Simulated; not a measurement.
## Blue phosphorene bilayer (AB) in a perpendicular field

What dipole does a perpendicular field induce in the blue phosphorene bilayer (AB), and does the gap follow? A positive field points along +c.

Calculated with an electronic-structure code; plane-wave DFT, PBE-D3(BJ), built-in PAW, in the first sound run; inputs show where later runs differ.

## (1) Starting point

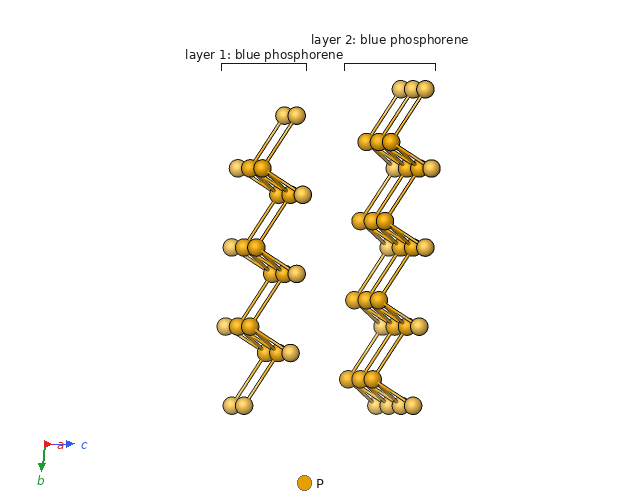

Start, viewed from the side, with the c axis across the page; phosphorus orange. 2×3×1 cells are drawn. Some periodic images of atoms are drawn too.

The cell holds 4 atoms: 4 P. Cell: a = 3.280 Å, b = 3.280 Å, c = 23.680 Å, α = 90.0°, β = 90.0°, γ = 120.0°. Regions: layer 1: blue phosphorene, 2 atoms (2 P); layer 2: blue phosphorene, 2 atoms (2 P). Vacuum lies along c.

Structure file:

```cif
data_structure
_symmetry_space_group_name_H-M 'P 1'
_symmetry_Int_Tables_number 1
_cell_length_a 3.2800
_cell_length_b 3.2800
_cell_length_c 23.6800
_cell_angle_alpha 90.000
_cell_angle_beta 90.000
_cell_angle_gamma 120.000
_cell_volume 220.63
loop_
_atom_site_label
_atom_site_type_symbol
_atom_site_fract_x
_atom_site_fract_y
_atom_site_fract_z
_atom_site_occupancy
P1 P 0.66667 0.33333 0.38007 1
P2 P 0.33333 0.66667 0.43243 1
P3 P 0.00000 0.00000 0.56757 1
P4 P 0.66667 0.33333 0.61993 1
```

## (2) Relaxation

The starting cell is a guess, so the in-plane lattice and the atoms are relaxed first, with the slab cut off from its images along the normal. The program lengthens the vector along the normal by itself, so c and the volume that it reports differ from the typed ones.

input.yaml

```yaml
crystal:
  lattice:
    - [3.28, 0.0, 0.0]
    - [-1.64, 2.8405633244, 0.0]
    - [0.0, 0.0, 23.68]
  atoms:
    - { symbol: P, position: [0.6666666667, 0.3333333333, 0.3800675676] }
    - { symbol: P, position: [0.3333333333, 0.6666666667, 0.4324324324] }
    - { symbol: P, position: [0.0, 0.0, 0.5675675676] }
    - { symbol: P, position: [0.6666666667, 0.3333333333, 0.6199324324] }
  periodic: [true, true, false]
kpoints:
  mp_grid: { grid: [12, 12, 1] }
hamiltonian:
  xc: pbe
  dispersion: d3bj
scf:
  occupations: { method: fermi_dirac, width: 0.05 }
  convergence: { dr2_threshold: 1.0e-09 }
relax:
  f_tol: 0.004
  max_steps: 90
  cell: {}
output:
  write_potential: true
  write_density: true
  volumetric_format: npy
```

Launch:

```
> dft run input.yaml --threads 2 --pin off --max-ram 3072MiB --backend cpu --events-out ev --progress --plain --runs-dir out
```

Numbers of over 12 decimals in the logs are rounded to 6 here.

The log of the run:

```text
Warning: crystal.periodic: the lattice vector that does not repeat stood 0.000° off the slab's normal, 23.680 Å along it as the deck builds it. The run solves the slab on a vector along the normal, 35.160 Å long, with every atom where it was (on the deck's vector they left 18.00 Å outside them, and the widest stretch free of ions among them is 3.20 Å). A fractional position that the run reports is one of the run's ce [...]
Warning: relax.cell: scf.convergence.dr2_threshold = 1e-9 eV is looser than the 1.62692628103e-10 eV advised for a relaxation that steers and ends on the stress (1e-10 eV for each atom of the cell: 4, times the square of relax.cell.stress_2d_tol = 0.05 N/m over 15.7 Å (the atoms' height at the walk's start and 5 Å past either face), 3.189e-2 GPa, over a crystal's default 0.05). What an SCF threshold leaves in a stress goes as its square root, and in the free energy as the threshold itself, and one threshold admits the most on a small cell: [figures from the program's tests cut] Set scf.convergence.dr2_threshold to 1.62692628103e-10 eV or tighter. [rest of the remark cut]
crystal.periodic: the lattice vector that does not repeat stood 0.000° off the slab's normal, 23.680 Å along it as the deck builds it. The run solves the slab on a vector along the normal, 35.160 Å long, with every atom where it was (on the deck's vector they left 18.00 Å outside them, and the widest stretch free of ions among them is 3.20 Å). A fractional position that the run reports is one of the run's cell, which [...]
Engine: dft, x86_64-unknown-linux-gnu
Pseudopotentials: kind: paw
Pseudopotential: P, paw, valence charge 5, recommended cutoff 420 eV (normal), P.paw
Functional definition: PBE
  parameter kappa = 0.804
  parameter beta = 0.066725
  exchange = pbe_x(kappa = kappa, mu = beta*pi^2/3)
  correlation = pbe_c(beta = beta)
Crystal: 4 atoms, lattice volume = 327.587 Å³
Basis set: ecut = 420 eV, 6537 PW (Γ), exchange–correlation on 48×48×480 points (8 copies of the dense FFT grid, shifted against one another)
Bands: 14, of which v1, the nominal top of the filled ones, is band 10 counted from 1 (9 counted from 0)
Symmetry: 12 space group operations
Space group: P-3m1 (ITA 164), of the structure as read, at distance tolerance 6.9e-5 Å
k-points: 19 of 144
Non-local potential: P, projectors of the file, l = 0: 2, l = 1: 2, l = 2: 2
PAW form: soft (Blöchl's): semilocal exchange-correlation on the pseudo side does not see the compensation charge
PAW one-centre angular grid: P, 110 points (default); XC on 64 Gauss nodes
Initial density: superposition of atomic densities (neutral atoms: chi_scale 0, normalization atom), corrected by the library's trained network
Initial wavefunctions: pseudopotential atomic-orbital guess
Functional: x = pbe(κ = 0.804, μ = 0.219515), c = pbe(β = 0.066725)
SCF iter   1: F=—  HF=-3023.640615 eV  |F-HF|=—  |Δ(HF+E_count)|=         —  Δρ=1.18e-3  dr2=2.57e-2  ethr=1.77e-3  ⟨swp⟩=12.8  Hψ=2914  notcnv=0
preconditioner: auto → Resta (q_TF=auto, 1.712 Å⁻¹)  ε∞=2.1  [insulator: Δε(μ)=1.039 eV  Ē_g=8.759 eV  σ=0.050 eV  W_gap=1.00  n_scr=18 (ndim 8)  ℏωp=9.2 eV  f_vac=0.714  D(μ)=0.00/eV (n_scr^D=0)  ε∞_Penn≈2.1  vacuum switching on, ρ_ref=5.6e-3 e/Å³]
SCF iter   2: F=—  HF=-3023.640304 eV  |F-HF|=—  |Δ(HF+E_count)|=   3.11e-4  Δρ=1.18e-3  dr2=1.90e-2  ethr=1.29e-4  ⟨swp⟩=3.6  Hψ=740  notcnv=0
SCF iter   3: F=—  HF=-3023.638029 eV  |F-HF|=—  |Δ(HF+E_count)|=   2.28e-3  Δρ=4.98e-4  dr2=1.53e-3  ethr=9.50e-5  ⟨swp⟩=2.2  Hψ=360  notcnv=0
SCF iter   4: F=—  HF=-3023.638145 eV  |F-HF|=—  |Δ(HF+E_count)|=   1.16e-4  Δρ=1.18e-4  dr2=5.49e-5  ethr=7.67e-6  ⟨swp⟩=3.3  Hψ=556  notcnv=0
SCF iter   5: F=—  HF=-3023.638170 eV  |F-HF|=—  |Δ(HF+E_count)|=   2.50e-5  Δρ=2.94e-5  dr2=3.82e-6  ethr=2.75e-7  ⟨swp⟩=2.9  Hψ=554  notcnv=0
SCF iter   6: F=—  HF=-3023.638172 eV  |F-HF|=—  |Δ(HF+E_count)|=   2.18e-6  Δρ=5.73e-6  dr2=1.29e-7  ethr=1.91e-8  ⟨swp⟩=2.9  Hψ=579  notcnv=0
SCF iter   7: F=—  HF=-3023.638155 eV  |F-HF|=—  |Δ(HF+E_count)|=   1.69e-5  Δρ=1.37e-6  dr2=9.49e-9  ethr=6.44e-10  ⟨swp⟩=3.0  Hψ=549  notcnv=0
SCF iter   8: F=-3023.638155 eV  HF=-3023.638155 eV  |F-HF|=1.66e-10  |Δ(HF+E_count)|=   4.61e-9  Δρ=1.12e-7  dr2=6.40e-11  ethr=5.00e-12  ⟨swp⟩=12.3  Hψ=2356  notcnv=0
SCF 1 converged in 8 iterations: F = -3023.638155 eV  dr2 = 6.40e-11
  greatest PAW one-centre occupation: 0.819 electrons in one spin orbital (limit 2), on the P atom at site 2 (counted from 0), in its partial waves of l = 0
relax step   1: F+E_penalty+E_count = -3023.63815549 eV  Δ(F+E_penalty+E_count) = +0.000e0 eV  max|allowed force component| = 6.090e-2 eV/Å  Δτ_max = 0.0000 Å  P = -1.068 N/m  Ω = 327.587 Å³  fix = [c, alpha, beta]  reactions: c +0.000 N/m  (8 SCF iters, accepted)
Crystal: 4 atoms, lattice volume = 323.912 Å³
Basis set: ecut = 420 eV, 6453 PW (Γ), exchange–correlation on 48×48×480 points (8 copies of the dense FFT grid, shifted against one another)
Initial density: handed on by an earlier stage of this run
Initial wavefunctions: those handed on with the density
iter 1 solved again at ethr=1.05e-4 eV; its pass at ethr=3.10e-3 eV (dr2=2.09e-2 eV) is discarded
SCF iter   1: F=—  HF=-3023.643849 eV  |F-HF|=—  |Δ(HF+E_count)|=         —  Δρ=3.28e-3  dr2=2.07e-2  ethr=1.05e-4  ⟨swp⟩=2.7  Hψ=3048  notcnv=0
preconditioner: auto → Resta (q_TF=auto, 1.715 Å⁻¹)  ε∞=2.1  [insulator: Δε(μ)=1.227 eV  Ē_g=8.790 eV  σ=0.050 eV  W_gap=1.00  n_scr=18 (ndim 8)  ℏωp=9.2 eV  f_vac=0.704  D(μ)=0.00/eV (n_scr^D=0)  ε∞_Penn≈2.1  vacuum switching on, ρ_ref=5.6e-3 e/Å³]
SCF iter   2: F=—  HF=-3023.642770 eV  |F-HF|=—  |Δ(HF+E_count)|=   1.08e-3  Δρ=1.66e-3  dr2=6.77e-3  ethr=1.04e-4  ⟨swp⟩=2.2  Hψ=354  notcnv=0
SCF iter   3: F=—  HF=-3023.643278 eV  |F-HF|=—  |Δ(HF+E_count)|=   5.08e-4  Δρ=8.73e-4  dr2=6.69e-3  ethr=3.38e-5  ⟨swp⟩=3.1  Hψ=454  notcnv=0
SCF iter   4: F=—  HF=-3023.642646 eV  |F-HF|=—  |Δ(HF+E_count)|=   6.32e-4  Δρ=1.02e-4  dr2=5.19e-5  ethr=3.34e-5  ⟨swp⟩=2.2  Hψ=341  notcnv=0
SCF iter   5: F=—  HF=-3023.642661 eV  |F-HF|=—  |Δ(HF+E_count)|=   1.48e-5  Δρ=2.83e-5  dr2=3.16e-6  ethr=2.59e-7  ⟨swp⟩=3.5  Hψ=602  notcnv=0
SCF iter   6: F=—  HF=-3023.642661 eV  |F-HF|=—  |Δ(HF+E_count)|=   3.02e-7  Δρ=6.33e-6  dr2=2.26e-7  ethr=1.58e-8  ⟨swp⟩=3.0  Hψ=533  notcnv=0
SCF iter   7: F=—  HF=-3023.642645 eV  |F-HF|=—  |Δ(HF+E_count)|=   1.63e-5  Δρ=9.87e-7  dr2=3.37e-9  ethr=1.13e-9  ⟨swp⟩=3.2  Hψ=555  notcnv=0
SCF iter   8: F=-3023.642645 eV  HF=-3023.642645 eV  |F-HF|=5.03e-10  |Δ(HF+E_count)|=   1.56e-9  Δρ=2.35e-7  dr2=1.93e-10  ethr=5.00e-12  ⟨swp⟩=11.8  Hψ=2280  notcnv=0
SCF 2 converged in 8 iterations: F = -3023.642645 eV  dr2 = 1.93e-10
relax step   2: F+E_penalty+E_count = -3023.64264490 eV  Δ(F+E_penalty+E_count) = -4.489e-3 eV  max|allowed force component| = 1.135e-1 eV/Å  Δτ_max = 0.0859 Å  P = -0.416 N/m  Ω = 323.912 Å³  energy of the carried Pulay correction = +1.154e-4 eV  fix = [c, alpha, beta]  reactions: c -0.000 N/m  (8 SCF iters, accepted)
Crystal: 4 atoms, lattice volume = 322.334 Å³
Basis set: ecut = 420 eV, 6417 PW (Γ), exchange–correlation on 48×48×480 points (8 copies of the dense FFT grid, shifted against one another)
iter 1 solved again at ethr=5.93e-6 eV; its pass at ethr=3.10e-3 eV (dr2=1.19e-3 eV) is discarded
SCF iter   1: F=—  HF=-3023.643232 eV  |F-HF|=—  |Δ(HF+E_count)|=         —  Δρ=7.53e-4  dr2=1.21e-3  ethr=5.93e-6  ⟨swp⟩=4.1  Hψ=3039  notcnv=0
preconditioner: auto → Resta (q_TF=auto, 1.717 Å⁻¹)  ε∞=2.1  [insulator: Δε(μ)=1.202 eV  Ē_g=8.839 eV  σ=0.050 eV  W_gap=1.00  n_scr=18 (ndim 8)  ℏωp=9.2 eV  f_vac=0.706  D(μ)=0.00/eV (n_scr^D=0)  ε∞_Penn≈2.1  vacuum switching on, ρ_ref=5.7e-3 e/Å³]
SCF iter   2: F=—  HF=-3023.643103 eV  |F-HF|=—  |Δ(HF+E_count)|=   1.29e-4  Δρ=3.76e-4  dr2=3.79e-4  ethr=5.93e-6  ⟨swp⟩=2.1  Hψ=346  notcnv=0
SCF iter   3: F=—  HF=-3023.643129 eV  |F-HF|=—  |Δ(HF+E_count)|=   2.63e-5  Δρ=1.93e-4  dr2=4.32e-4  ethr=1.89e-6  ⟨swp⟩=3.0  Hψ=471  notcnv=0
SCF iter   4: F=—  HF=-3023.643083 eV  |F-HF|=—  |Δ(HF+E_count)|=   4.67e-5  Δρ=3.05e-5  dr2=4.41e-6  ethr=1.89e-6  ⟨swp⟩=2.2  Hψ=358  notcnv=0
SCF iter   5: F=—  HF=-3023.643081 eV  |F-HF|=—  |Δ(HF+E_count)|=   2.06e-6  Δρ=8.38e-6  dr2=1.50e-6  ethr=2.21e-8  ⟨swp⟩=3.7  Hψ=642  notcnv=0
SCF iter   6: F=—  HF=-3023.643066 eV  |F-HF|=—  |Δ(HF+E_count)|=   1.51e-5  Δρ=2.65e-6  dr2=1.40e-7  ethr=7.48e-9  ⟨swp⟩=2.6  Hψ=368  notcnv=0
SCF iter   7: F=-3023.643066 eV  HF=-3023.643066 eV  |F-HF|=1.96e-10  |Δ(HF+E_count)|=   7.20e-9  Δρ=3.22e-7  dr2=3.06e-10  ethr=5.00e-12  ⟨swp⟩=11.6  Hψ=2723  notcnv=0
SCF 3 converged in 7 iterations: F = -3023.643066 eV  dr2 = 3.06e-10
relax step   3: F+E_penalty+E_count = -3023.64306556 eV  Δ(F+E_penalty+E_count) = -4.207e-4 eV  max|allowed force component| = 9.988e-2 eV/Å  Δτ_max = 0.0220 Å  P = +0.310 N/m  Ω = 322.334 Å³  energy of the carried Pulay correction = +1.654e-4 eV  fix = [c, alpha, beta]  reactions: c +0.000 N/m  (7 SCF iters, accepted)
[...]
relax step   4: F+E_penalty+E_count = -3023.64374556 eV  Δ(F+E_penalty+E_count) = -6.800e-4 eV  max|allowed force component| = 6.193e-3 eV/Å  Δτ_max = 0.0031 Å  P = +0.018 N/m  Ω = 322.923 Å³  energy of the carried Pulay correction = +1.467e-4 eV  fix = [c, alpha, beta]  reactions: c +0.000 N/m  (6 SCF iters, accepted)
[...]
relax step   5: F+E_penalty+E_count = -3023.64374353 eV  Δ(F+E_penalty+E_count) = +2.031e-6 eV  max|allowed force component| = 2.735e-3 eV/Å  Δτ_max = 0.0058 Å  P = -0.024 N/m  Ω = 323.061 Å³  energy of the carried Pulay correction = +1.424e-4 eV  fix = [c, alpha, beta]  reactions: c -0.000 N/m  (7 SCF iters, accepted)
Initial wavefunctions: pseudopotential atomic-orbital guess (no wavefunctions were taken with the density)
iter 1 solved again at ethr=8.91e-7 eV; its pass at ethr=3.10e-3 eV (dr2=1.78e-4 eV) is discarded
SCF iter   1: F=—  HF=-3023.643643 eV  |F-HF|=—  |Δ(HF+E_count)|=         —  Δρ=4.81e-6  dr2=7.22e-9  ethr=8.91e-7  ⟨swp⟩=5.2  Hψ=4180  notcnv=0
eigensolver tolerance schedule: the retry pair's looser diagonalisation over-reported the residual by 24669.82 of it (diagonalisation noise at an unbounded share of the residual, at the tolerance the schedule requests for it); recorded, not acted on — ethr = c·dr2/N_el stays at c = 1.0e-1
preconditioner: auto → Resta (q_TF=auto, 1.716 Å⁻¹)  ε∞=2.1  [insulator: Δε(μ)=1.213 eV  Ē_g=8.813 eV  σ=0.050 eV  W_gap=1.00  n_scr=18 (ndim 8)  ℏωp=9.2 eV  f_vac=0.706  D(μ)=0.00/eV (n_scr^D=0)  ε∞_Penn≈2.1  vacuum switching on, ρ_ref=5.6e-3 e/Å³]
SCF iter   2: F=—  HF=-3023.643623 eV  |F-HF|=—  |Δ(HF+E_count)|=   2.04e-5  Δρ=2.51e-6  dr2=2.08e-9  ethr=3.61e-11  ⟨swp⟩=5.9  Hψ=1108  notcnv=0
SCF iter   3: F=-3023.643623 eV  HF=-3023.643623 eV  |F-HF|=8.31e-10  |Δ(HF+E_count)|=   1.91e-8  Δρ=5.09e-7  dr2=2.80e-10  ethr=5.00e-12  ⟨swp⟩=14.4  Hψ=2504  notcnv=0
SCF 6 converged in 3 iterations: F = -3023.643623 eV  dr2 = 2.80e-10
relax step   6: F+E_penalty+E_count = -3023.64362312 eV  Δ(F+E_penalty+E_count) = +1.204e-4 eV  max|allowed force component| = 2.767e-3 eV/Å  Δτ_max = 0.0000 Å  P = -0.028 N/m  Ω = 323.061 Å³  fix = [c, alpha, beta]  reactions: c -0.000 N/m  stress off target by 2.77e-2 N/m on what of the cell is left free  SCF on the basis re-selected at this cell (its energy is not comparable with the rows above)  (3 SCF iters)
basis re-selected at this cell: Δ(F+E_penalty+E_count) = +1.204e-4 eV, ΔP = -0.004 N/m vs the last step (what re-selecting the basis moved, of the pressure what is left beyond the Pulay correction that the steps carried, after the strain that the cell walked since its last selection, with what the two solves' SCF thresholds leave and, on support functions, any second-order correction that the steps lacked; it is no m [...]
SCF converged after 3 iterations
Free energy (F): -3023.643623 eV
Harris-Foulkes:  -3023.643623 eV  (|F-HF|=8.31e-10)
Internal energy: -3023.643622 eV  (E = F + TS)
E sigma→0 (E₀):  -3023.643622 eV
Entropy (-TS):   -0.000001 eV (-0.000 meV/atom)
Fermi energy:    -5.007341 eV
--- Per-component energies (eV) ---
  E_band       = -228.474668
  E_kinetic    = 278.826962
  E_local      = -23899.138801  (includes V_loc(G=0)·N_el)
  E_nonlocal   = 136.134694
  E_hartree    = 11763.358373
  E_xc         = -244.343277
  E_vxc        = -240.835243  (∫ρ·V_xc dr)
  E_paw        = -2277.388203  (= ΣΔE_a)
  E_vpaw       = -30.180142  (= ΣTr[D̂ρ^β])
  E_aug_tail   = 0.000013  (compensation charges beyond the density's cutoff)
  E_ewald      = 11219.967002
  E_disp       = -1.060384  (pairwise vdW)
  E_smearing   = -0.000001  (= −TS)
  E_closure    = 0.000000  (closes the sum)
  Σ components = -3023.643623   (vs F -3023.643623, Δ=0.00e0)
--- Forces (eV/Å), atoms counted from 1 ---
  atom   1  P      0.00000000    -0.00000000    -0.00157983
  atom   2  P     -0.00000000     0.00000000     0.00276671
  atom   3  P      0.00000000    -0.00000000    -0.00276671
  atom   4  P     -0.00000000     0.00000000     0.00157983
  max |Σ_I F_I| component: 3.70e-17 eV/Å
--- 2D stress c σ (N/m, compression-positive) ---
       -0.027657      -0.000000       0.000000
       -0.000000      -0.027657       0.000000
        0.000000       0.000000      -0.000000
  P = ½ c Tr σ = -0.0277 N/m
--- Band table (eV; the first three rows and the last of 19) ---
  k-point 0: bands = [... 6 lower, -6.2523, -6.2486, -6.2486, -5.7796, -2.2649, -2.2649, -2.2569, -2.1738]
  k-point 1: bands = [... 6 lower, -7.1042, -6.5175, -6.4946, -5.7276, -2.5699, -2.4763, -1.9436, -1.8418]
  k-point 2: bands = [... 6 lower, -7.0730, -7.0380, -7.0005, -5.6477, -3.2245, -3.1719, -1.3155, -1.1763]
  k-point 18: bands = [... 6 lower, -8.0338, -8.0044, -8.0044, -7.8417, -4.0570, -4.0570, -1.3458, -0.6602]
  the weakly bound empty levels are not read free of the cell's end (no_gap_told)
--- Relaxed structure (5 steps of the walk, 5 accepted, 1 SCFs on fresh bases) ---
  F+E_penalty+E_count = -3023.64362312 eV   max|allowed force component| = 2.767e-3 eV/Å   (the final SCF, on the basis selected at the relaxed cell)
  cell:  # Å, volume = 323.0611 Å³
    - [3.257261, 0, 0]
    - [-1.628631, 2.820871, 0]
    - [0, 0, 35.159999996928]
  atoms:
    - { symbol: P, position: [0.666667, 0.333333, 0.253932] }
    - { symbol: P, position: [0.333333, 0.666667, 0.289281] }
    - { symbol: P, position: [-1.2721305491573665e-17, -3.700743415363339e-17, 0.384212] }
    - { symbol: P, position: [0.666667, 0.333333, 0.419561] }
```

Elapsed: 34 s, on 2 threads of Intel Xeon 6975P-C (Granite Rapids), shared host; peak memory 0.6 GiB; 28 s of CPU time.

Step by step:

```
step  energy less that of the first step (eV)  largest force component (eV/Å)  volume (Å³)
   1                                   0.0000                          0.0609       327.59
   2                                  -0.0045                          0.1135       323.91
   3                                  -0.0049                          0.0999       322.33
   4                                  -0.0056                          0.0062       322.92
   5                                  -0.0056                          0.0027       323.06
  6*                                  -0.0055                          0.0028       323.06
```

Relaxation steps marked * repeat the geometry before them on a plane-wave basis chosen anew for their cell, so energy and pressure can jump there.

Forces are held to the 12 operations that the run works with; a distortion that breaks them can't arise in this run.

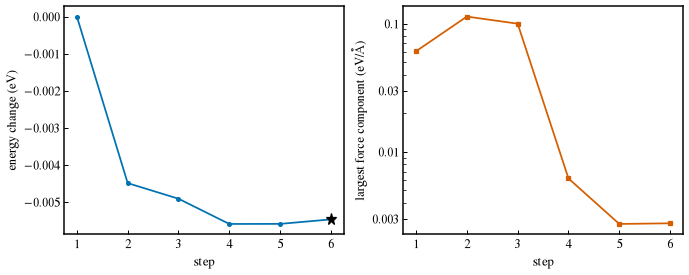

Energy and largest force along the relaxation. Stars mark steps on a basis chosen anew.

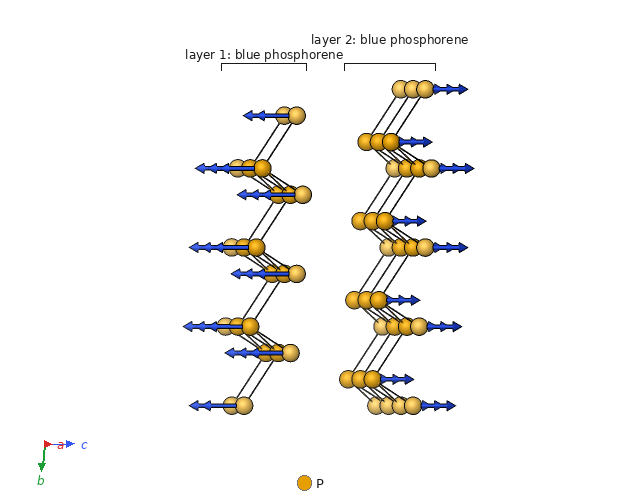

Displacements in the relaxation, exaggerated, measured against the changing cell; the longest in the cell stands for 0.07 Å. 2×3×1 cells are drawn. Some periodic images of atoms are drawn too.

```
cell as run  before  after  change
      a (Å)   3.280  3.257  -0.7 %
      b (Å)   3.280  3.257  -0.7 %
```

The atoms that moved most (Å, along periodic axes as changes of fractional coordinates times the final cell, across vacuum about the mean position):

```
atom     dx     dy      dz  length
  P4  0.000  0.000   0.072   0.072
  P1  0.000  0.000  -0.072   0.072
  P2  0.000  0.000  -0.069   0.069
  P3  0.000  0.000   0.069   0.069
```

The lattice constant a goes from 3.280 to 3.257 Å.

(Continued in part 2 of 4.)

[Logs are printed without paths, hosts, clocks, repeated set-up lines and the standing remarks that a program may print on its own settings, such as how far it seeks lower states.]

[Hosts, paths, dates, database ids (printed as entryN), source tags and the programs' standing remarks are cut or masked in the printed files.]

[Maps of the electrostatic potential energy from the program leave out the sawtooth potential of an applied field or a dipole correction, so their vacuum need not be flat; planar profiles and work functions include it.]
